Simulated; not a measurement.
# WSe: magnetic states, part 2 of 2

The task, for WSe: relax the cell, then find which magnetic order is lowest, then follow the energy without spin against volume.

DFT PBE, scalar-relativistic, plane waves, PAW.

## (4) Full relaxation

File input.yaml:

```yaml
crystal:
  lattice:
    - [3.1472499554, 0.0, 0.0]
    - [0.0, 3.1472499554, 0.0]
    - [0.0, 0.0, 3.1472499554]
  atoms:
    - { symbol: W, position: [0.0, 0.0, 0.0] }
    - { symbol: Se, position: [0.5, 0.5, 0.5] }
basis:
  ecutwfc: 420
kpoints:
  mp_grid: { grid: [14, 14, 14] }
hamiltonian:
  xc: pbe
scf:
  occupations: { method: gaussian, width: 0.1 }
output:
  forces: true
  stress: true
  eigenvalues: true
  write_density: true
  write_potential: true
  elf: true
  volumetric_format: npy
relax:
  adjacent_minimum: "off"
  f_tol: 0.01
  max_steps: 80
  cell: { stress_tol: 0.05 }
```

Run with:

```bash
dft run input.yaml --threads 1 --pin off --max-ram 2560MiB --backend cpu --events-out ev --progress --plain --runs-dir out
```

What it wrote, shortened:

```text
Warning: RAYON_NUM_THREADS=1 ignored (pool sized by the plan → 1); use --threads N
[...]
Pseudopotentials: kind: paw
Pseudopotential: W, paw, valence charge 14, recommended cutoff 420 eV (normal), W.paw
Pseudopotential: Se, paw, valence charge 16, recommended cutoff 420 eV (normal), Se.paw
Functional definition: PBE
[...]
Crystal: 2 atoms, lattice volume = 31.174 Å³
[...]
--- Relaxed structure (3 steps of the walk, 2 accepted, 1 SCFs on fresh bases) ---
  F+E_penalty+E_count = -15852.85324813 eV   max|allowed force component| = 1.027e-30 eV/Å   (the final SCF, on the basis selected at the relaxed cell)
  cell:  # Å, volume = 31.2133 Å³
    - [3.148568761110145, -4.2129717533470784e-35, 0.0]
    - [2.2067947279437077e-35, 3.148568761110145, 0.0]
    - [0.0, 0.0, 3.148568761110145]
  atoms:
    - { symbol: W, position: [-1.3768981104262882e-48, -3.623416080069179e-50, 0.0] }
    - { symbol: Se, position: [0.5, 0.5, 0.5] }
```

It took 18 s on 1 thread of Arm Neoverse V1, shared host; peak memory 0.37 GiB.

Step by step:

| step | E - E(step 1) (eV/cell) | largest force component (eV/Å) | pressure (GPa) | volume (Å³) |
| --- | --- | --- | --- | --- |
| 1 | 0.0000 | 0.0000 | 0.25 | 31.17 |
| 2 | 0.0001 | 0.0000 | -0.34 | 31.27 |
| 3 | 0.0000 | 0.0000 | 0.00 | 31.21 |
| 4 | 0.0000 | 0.0000 | 0.00 | 31.21 |

Step 1 is the start. Step 4 repeats the geometry before it on a plane-wave basis chosen anew for that cell, so its energy need not be comparable with the rows above. Step 2 was tried and not accepted.

|  | before | after | change |
| --- | --- | --- | --- |
| a (Å) | 3.147 | 3.149 | 0.0 % |
| b (Å) | 3.147 | 3.149 | 0.0 % |
| c (Å) | 3.147 | 3.149 | 0.0 % |
| volume (Å³/atom) | 15.59 | 15.61 | +0.1 % |
| shortest distance (Å) | 2.726 | 2.727 | 0.0 % |
| space group (0.01 Å) | Pm-3m | Pm-3m | same |

Forces and stress were held to the start's 48 operations: a distortion of lower symmetry was not tested.

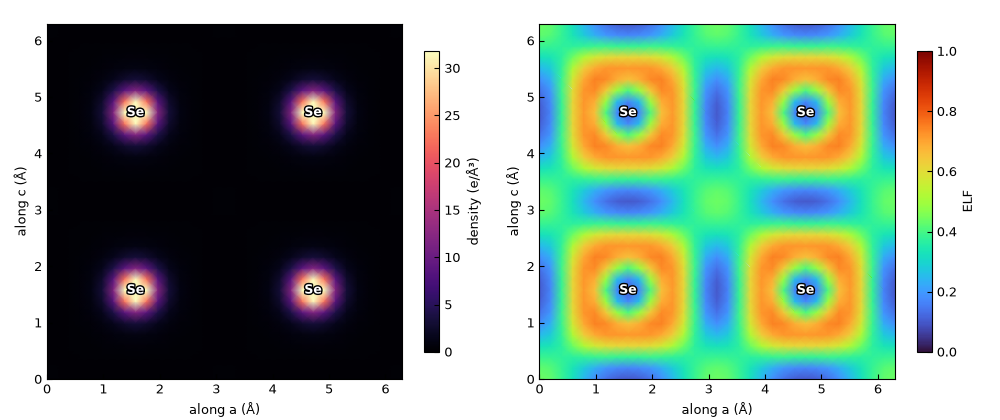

Density (left) and ELF (right) in a lattice plane of the grid's cell (edges 3.15 and 3.15 Å, at 0.500 of the third edge), which holds Se. Only atoms in the plane are labelled; the density scale stops at 31.80 e/Å³. Both are smooth fields of the valence electrons: close to the nuclei they are not physical.

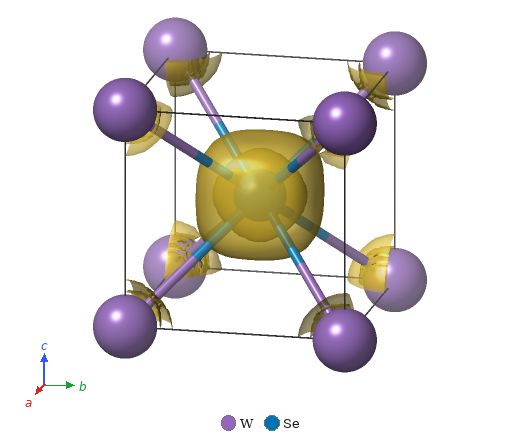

Surface of ELF = 0.70, drawn in one cell.

Outside the cores ELF peaks at 0.76 in the shell around Se, 0.8 Å from Se.

## (5) Start: large parallel starting moments

File input.yaml:

```yaml
crystal:
  lattice:
    - [3.1485687611, 0.0, 0.0]
    - [0.0, 3.1485687611, 0.0]
    - [0.0, 0.0, 3.1485687611]
  atoms:
    - { symbol: W, position: [0.0, 0.0, 0.0], spin: 2.5 }
    - { symbol: Se, position: [0.5, 0.5, 0.5] }
basis:
  ecutwfc: 420
kpoints:
  mp_grid: { grid: [14, 14, 14] }
hamiltonian:
  xc: pbe
scf:
  occupations: { method: gaussian, width: 0.1 }
  lower_state_search: "off"
output:
  forces: true
  stress: true
  eigenvalues: true
  populations: true
magnetization:
  spin_polarized: true
```

Run with:

```bash
dft run input.yaml --threads 1 --pin off --max-ram 2560MiB --backend cpu --events-out ev --progress --plain --runs-dir out
```

What it wrote, shortened:

```text
Warning: RAYON_NUM_THREADS=1 ignored (pool sized by the plan → 1); use --threads N
[...]
[... 4 set-up lines as earlier in the session ...]
[...]
Crystal: 2 atoms, lattice volume = 31.213 Å³
Basis set: ecut = 420 eV, 619 PW (Γ), exchange–correlation on 48×48×48 points (8 copies of the dense FFT grid, shifted against one another)
[...]
WARN: the starting moments were not kept: the SCF closed with an absolute magnetisation of 7.9e-6 μB, where they sum to 2.5 μB in size (1 site). That is at most 0.1 of that sum. Measured as dr2_m measures the in/out step, that magnetisation stands 8.6e-12 eV from none, at or under the [...]
Fermi energy:    20.228178 eV
[...]
--- Forces (eV/Å), atoms counted from 1 ---
  atom   1  W     -0.00000000     0.00000000     0.00000000
  atom   2  Se    -0.00000000     0.00000000     0.00000000
[...]
--- Stress (GPa, compression-positive) ---
       -0.000894       0.000000       0.000000
       -0.000000      -0.000894      -0.000000
        0.000000      -0.000000      -0.000894
  P = ⅓ Tr σ = -0.0009 GPa (-0.009 kbar)
--- Band table (eV; the first three rows and the last of 240) ---
[... band rows left out ...]
[...]
--- Löwdin populations: 2 sites ---
  site symbol       q [e]    m [muB]
     0      W     13.8815    -0.0000
     1     Se     15.8963     0.0000
  spilling = 0.007409 (of n_electrons = 30.000000)
```

Run time: 18 s. Hardware: 1 thread of Arm Neoverse V1, shared host; peak memory 0.4 GiB.

This run gives -7926.4246 eV/atom at zero smearing, pressure 0.00 GPa and no gap on the mesh. The moments have vanished. The log warns that the starting moments were lost.

## (6) Start: antiferromagnetic, doubled cell, propagation vector (0, 0, 1/2)

File input.yaml:

```yaml
crystal:
  lattice:
    - [3.1485687611, 0.0, 0.0]
    - [0.0, 3.1485687611, 0.0]
    - [0.0, 0.0, 6.2971375222]
  atoms:
    - { symbol: W, position: [1.0, 1.0, 0.0], spin: 1.0 }
    - { symbol: Se, position: [0.5, 0.5, 0.25] }
    - { symbol: W, position: [1.0, 1.0, 0.5], spin: -1.0 }
    - { symbol: Se, position: [0.5, 0.5, 0.75] }
basis:
  ecutwfc: 420
kpoints:
  mp_grid: { grid: [14, 14, 7] }
hamiltonian:
  xc: pbe
scf:
  occupations: { method: gaussian, width: 0.1 }
  lower_state_search: "off"
output:
  forces: true
  stress: true
  eigenvalues: true
  populations: true
magnetization:
  spin_polarized: true
```

Run with:

```bash
dft run input.yaml --threads 1 --pin off --max-ram 2560MiB --backend cpu --events-out ev --progress --plain --runs-dir out
```

What it wrote, shortened:

```text
Warning: RAYON_NUM_THREADS=1 ignored (pool sized by the plan → 1); use --threads N
[...]
[... 4 set-up lines as earlier in the session ...]
[...]
Crystal: 4 atoms, lattice volume = 62.427 Å³
Basis set: ecut = 420 eV, 1229 PW (Γ), exchange–correlation on 48×48×90 points (8 copies of the dense FFT grid, shifted against one another)
[...]
WARN: the starting moments were not kept: the SCF closed with an absolute magnetisation of 8.9e-6 μB, where they sum to 2 μB in size (2 sites). That is at most 0.1 of that sum. Measured as dr2_m measures the in/out step, that magnetisation stands 9.5e-12 eV from none, at or under the [...]
  atom   3  W      0.00000000    -0.00000000     0.00000000
  atom   4  Se     0.00000000     0.00000000    -0.00000041
[...]
--- Stress (GPa, compression-positive) ---
       -0.000900       0.000000       0.000000
        0.000000      -0.000900       0.000000
        0.000000       0.000000      -0.000900
  P = ⅓ Tr σ = -0.0009 GPa (-0.009 kbar)
--- Band table (eV; the first three rows and the last of 288) ---
[...]
--- Löwdin populations: 4 sites ---
  site symbol       q [e]    m [muB]
     0      W     13.8815    -0.0000
     1     Se     15.8963     0.0000
     2      W     13.8815     0.0000
     3     Se     15.8963     0.0000
  spilling = 0.007409 (of n_electrons = 60.000000)
```

Wall time 71 s (1 thread of Arm Neoverse V1, shared host); peak memory 0.68 GiB.

Result: -7926.4246 eV/atom at zero smearing, pressure 0.00 GPa and no gap on the mesh. The moments have vanished. The log warns that the starting moments were lost.

## (7) Which state is lowest

All runs keep the base geometry. A propagation vector, in units of the reciprocal vectors, doubles the cell. Energies are extrapolated to zero smearing. Site moments are spin moments in atom-centred spheres that scale with the neighbour distance.

| start | ends | energy above the lowest (meV/atom) | site moments (μB) | gap on the mesh (eV) | pressure (GPa) | CPU time |
| --- | --- | --- | --- | --- | --- | --- |
| no spin | non-magnetic (imposed) | 0.00 | none | metal | 0.0 | 18 s |
| large parallel starting moments | non-magnetic | 0.00 | none over 0.05 | metal | 0.0 | 18 s |
| antiferromagnetic, doubled cell, propagation vector (0, 0, 1/2) | non-magnetic | 0.00 | none over 0.05 | metal | 0.0 | 71 s |

## (8) V/V0 = 1.06, start: no spin polarisation

File input.yaml:

```yaml
crystal:
  lattice:
    - [3.2103210811, 0.0, 0.0]
    - [0.0, 3.2103210811, 0.0]
    - [0.0, 0.0, 3.2103210811]
  atoms:
    - { symbol: W, position: [0.0, 0.0, 0.0] }
    - { symbol: Se, position: [0.5, 0.5, 0.5] }
basis:
  ecutwfc: 420
kpoints:
  mp_grid: { grid: [14, 14, 14] }
hamiltonian:
  xc: pbe
scf:
  occupations: { method: gaussian, width: 0.1 }
  lower_state_search: "off"
output:
  forces: true
  stress: true
  eigenvalues: true
  write_density: true
  write_potential: true
  elf: true
  volumetric_format: npy
```

Run with:

```bash
dft run input.yaml --threads 1 --pin off --max-ram 2560MiB --backend cpu --events-out ev --progress --plain --runs-dir out
```

What it wrote, shortened:

```text
Warning: RAYON_NUM_THREADS=1 ignored (pool sized by the plan → 1); use --threads N
[...]
[... 4 set-up lines as earlier in the session ...]
[...]
Crystal: 2 atoms, lattice volume = 33.086 Å³
[...]
--- Stress (GPa, compression-positive) ---
      -10.268825      -0.000000       0.000000
        0.000000     -10.268825       0.000000
        0.000000       0.000000     -10.268825
  P = ⅓ Tr σ = -10.2688 GPa (-102.688 kbar)
--- Band table (eV; the first three rows and the last of 120) ---
  k-point 0: bands = ["-55.4716", "-30.4181", "-30.4181", "-30.4123", "-30.4123", "-30.4123", "-19.6341", "-19.6341", "-19.6341", "2.1672", "15.2892", "15.2892", "16.6571", "16.6571", "16.6571", "19.7769", "19.7769", "19.7769", "19.8472"]
[...]
```

Run time: 5.1 s. Hardware: 1 thread of Arm Neoverse V1, shared host; peak memory 0.35 GiB.

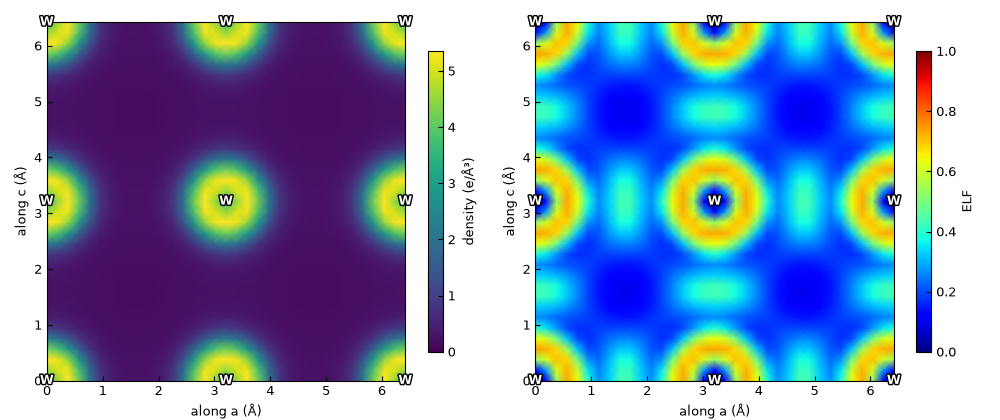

Density (left) and ELF (right) in a lattice plane of the grid's cell (edges 3.21 and 3.21 Å, at 0.000 of the third edge), which holds W. Only atoms in the plane are labelled. Both are smooth fields of the valence electrons: close to the nuclei they are not physical.

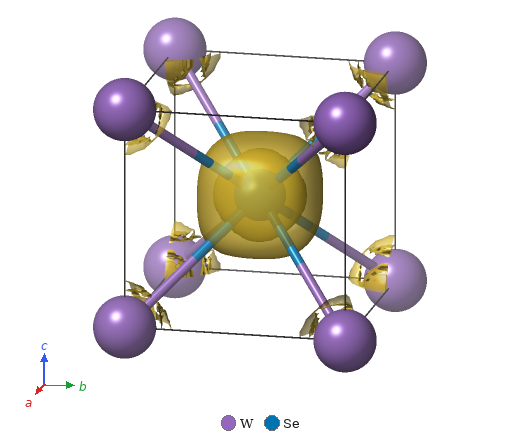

Surface of ELF = 0.71, drawn in one cell.

Outside the cores ELF peaks at 0.77 in the shell around Se, 0.8 Å from Se.

Result: -7926.3925 eV/atom at zero smearing, pressure -10.27 GPa and no gap on the mesh.

## (9) V/V0 = 1.12, start: no spin polarisation

Edit input.yaml of step 8 so:

```diff
@@ -2,5 +2,5 @@
   lattice:
-    - [3.2103210811, 0.0, 0.0]
-    - [0.0, 3.2103210811, 0.0]
-    - [0.0, 0.0, 3.2103210811]
+    - [3.2697849443, 0.0, 0.0]
+    - [0.0, 3.2697849443, 0.0]
+    - [0.0, 0.0, 3.2697849443]
   atoms:
@@ -21,5 +21 @@
   eigenvalues: true
-  write_density: true
-  write_potential: true
-  elf: true
-  volumetric_format: npy
```

Run with:

```bash
dft run input.yaml --threads 1 --pin off --max-ram 2560MiB --backend cpu --events-out ev --progress --plain --runs-dir out
```

What it wrote, shortened:

```text
Warning: RAYON_NUM_THREADS=1 ignored (pool sized by the plan → 1); use --threads N
[...]
[... 4 set-up lines as earlier in the session ...]
[...]
Crystal: 2 atoms, lattice volume = 34.959 Å³
[...]
--- Stress (GPa, compression-positive) ---
      -17.475414       0.000000       0.000000
        0.000000     -17.475414       0.000000
        0.000000      -0.000000     -17.475414
  P = ⅓ Tr σ = -17.4754 GPa (-174.754 kbar)
--- Band table (eV; the first three rows and the last of 120) ---
  k-point 0: bands = ["-56.7558", "-31.5463", "-31.5463", "-31.5413", "-31.5413", "-31.5413", "-20.9073", "-20.9073", "-20.9073", "1.3945", "14.3672", "14.3672", "15.4846", "15.4846", "15.4846", "18.1508", "18.4975", "18.4975", "18.4975"]
[...]
```

Run time: 3.8 s. Hardware: 1 thread of Arm Neoverse V1, shared host; peak memory 0.35 GiB.

This run gives -7926.3100 eV/atom at zero smearing, pressure -17.48 GPa and no gap on the mesh.

## (10) V/V0 = 1.2, start: no spin polarisation

Edit input.yaml of step 9 so:

```diff
@@ -2,5 +2,5 @@
   lattice:
-    - [3.2697849443, 0.0, 0.0]
-    - [0.0, 3.2697849443, 0.0]
-    - [0.0, 0.0, 3.2697849443]
+    - [3.3458535747, 0.0, 0.0]
+    - [0.0, 3.3458535747, 0.0]
+    - [0.0, 0.0, 3.3458535747]
   atoms:
@@ -21 +21,5 @@
   eigenvalues: true
+  write_density: true
+  write_potential: true
+  elf: true
+  volumetric_format: npy
```

Run with:

```bash
dft run input.yaml --threads 1 --pin off --max-ram 2560MiB --backend cpu --events-out ev --progress --plain --runs-dir out
```

What it wrote, shortened:

```text
Warning: RAYON_NUM_THREADS=1 ignored (pool sized by the plan → 1); use --threads N
[...]
[... 4 set-up lines as earlier in the session ...]
[...]
Crystal: 2 atoms, lattice volume = 37.456 Å³
[...]
--- Stress (GPa, compression-positive) ---
      -23.740607      -0.000000       0.000000
        0.000000     -23.740607       0.000000
        0.000000      -0.000000     -23.740607
  P = ⅓ Tr σ = -23.7406 GPa (-237.406 kbar)
--- Band table (eV; the first three rows and the last of 120) ---
  k-point 0: bands = ["-58.2816", "-32.8829", "-32.8829", "-32.8789", "-32.8789", "-32.8789", "-22.4215", "-22.4215", "-22.4215", "0.4703", "13.2617", "13.2617", "14.1021", "14.1021", "14.1021", "16.1753", "16.9756", "16.9756", "16.9756"]
[...]
```

It took 5.7 s on 1 thread of Arm Neoverse V1, shared host; peak memory 0.36 GiB.

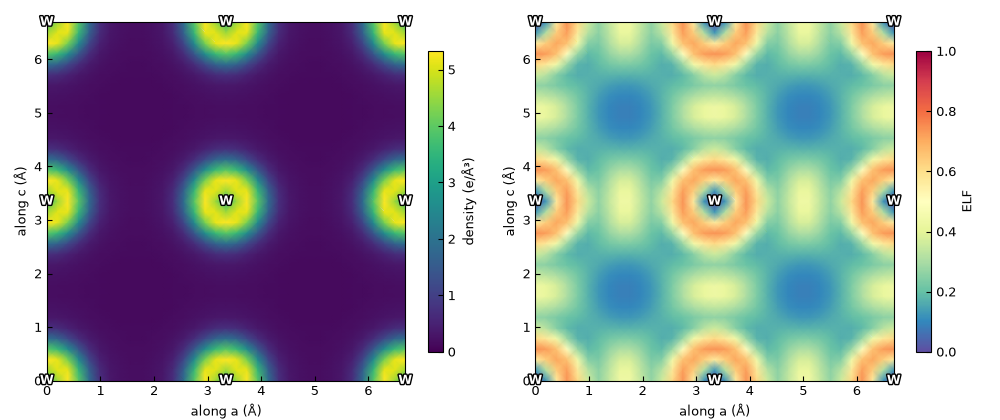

Density (left) and ELF (right) in a lattice plane of the grid's cell (edges 3.35 and 3.35 Å, at 0.000 of the third edge), which holds W. Only atoms in the plane are labelled. Both are smooth fields of the valence electrons: close to the nuclei they are not physical.

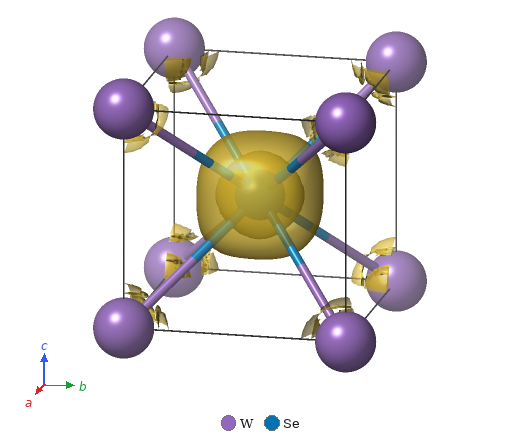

Surface of ELF = 0.71, drawn in one cell.

The highest ELF values outside the cores: 0.77 in the shell around Se, 0.9 Å from Se.

This run gives -7926.1473 eV/atom at zero smearing, pressure -23.74 GPa and no gap on the mesh.

## (11) V/V0 = 1.3, start: no spin polarisation

Edit input.yaml of step 10 so:

```diff
@@ -2,5 +2,5 @@
   lattice:
-    - [3.3458535747, 0.0, 0.0]
-    - [0.0, 3.3458535747, 0.0]
-    - [0.0, 0.0, 3.3458535747]
+    - [3.4363255377, 0.0, 0.0]
+    - [0.0, 3.4363255377, 0.0]
+    - [0.0, 0.0, 3.4363255377]
   atoms:
@@ -21,5 +21 @@
   eigenvalues: true
-  write_density: true
-  write_potential: true
-  elf: true
-  volumetric_format: npy
```

Run with:

```bash
dft run input.yaml --threads 1 --pin off --max-ram 2560MiB --backend cpu --events-out ev --progress --plain --runs-dir out
```

What it wrote, shortened:

```text
Warning: RAYON_NUM_THREADS=1 ignored (pool sized by the plan → 1); use --threads N
[...]
[... 4 set-up lines as earlier in the session ...]
[...]
Crystal: 2 atoms, lattice volume = 40.577 Å³
[...]
--- Stress (GPa, compression-positive) ---
      -27.982821      -0.000000       0.000000
        0.000000     -27.982821       0.000000
        0.000000      -0.000000     -27.982821
  P = ⅓ Tr σ = -27.9828 GPa (-279.828 kbar)
--- Band table (eV; the first three rows and the last of 120) ---
  k-point 0: bands = ["-59.9408", "-34.3292", "-34.3292", "-34.3260", "-34.3260", "-34.3260", "-24.0704", "-24.0704", "-24.0704", "-0.5454", "12.0446", "12.0446", "12.6117", "12.6117", "12.6117", "14.0808", "15.3168", "15.3168", "15.3168"]
[...]
```

Run time: 4.2 s. Hardware: 1 thread of Arm Neoverse V1, shared host; peak memory 0.36 GiB.

Read-out: -7925.8923 eV/atom at zero smearing, pressure -27.98 GPa and no gap on the mesh.

## (12) The sweep of the volume side by side

The cell is scaled evenly at fixed fractional positions; V0 is the volume of the base cell. Start: no spin polarisation.

| V/V0 | energy above the lowest (meV/atom) | pressure (GPa) |
| --- | --- | --- |
| 1.06 | 0.00 | -10.3 |
| 1.12 | 82.5 | -17.5 |
| 1.20 | 245 | -23.7 |
| 1.30 | 500 | -28.0 |

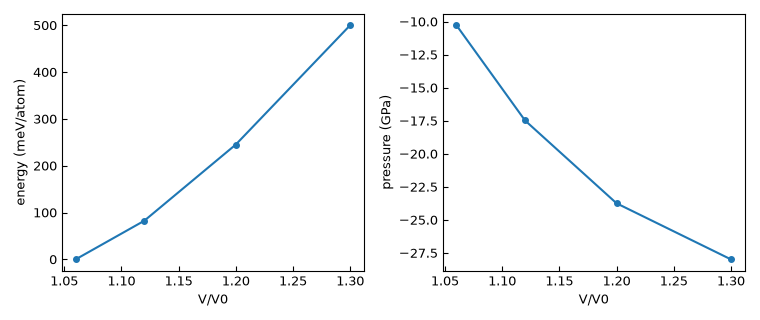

Energy above the lowest point and pressure against volume.

## (13) Results

What follows sums up all 2 parts. Changes of volume or cell count from the first structure of part 1.

```
                                                               quantity                                                                      value
                                                           relaxed cell  a = 3.149 Å, b = 3.149 Å, c = 3.149 Å, α = 90.00°, β = 90.00°, γ = 90.00°
                                                   space group (0.01 Å)                                                            Pm-3m (No. 221)
                                                                 volume                                                              15.61 Å³/atom
formation energy (elements from runs with the same settings, not shown)                                                              +0.53 eV/atom
                                                         magnetic state                                  non-magnetic from all starts in the table
                             lowest point, start “no spin polarisation”                                                                V/V0 = 1.06
```

In words: Relaxation raised the volume by 4.8 %. No start in the table keeps a moment. For the start “no spin polarisation” the lowest point lies at V/V0 = 1.06, the smallest volume tried; all points are expanded cells, and the minimum lies below them. Spin-orbit coupling is left out for W.
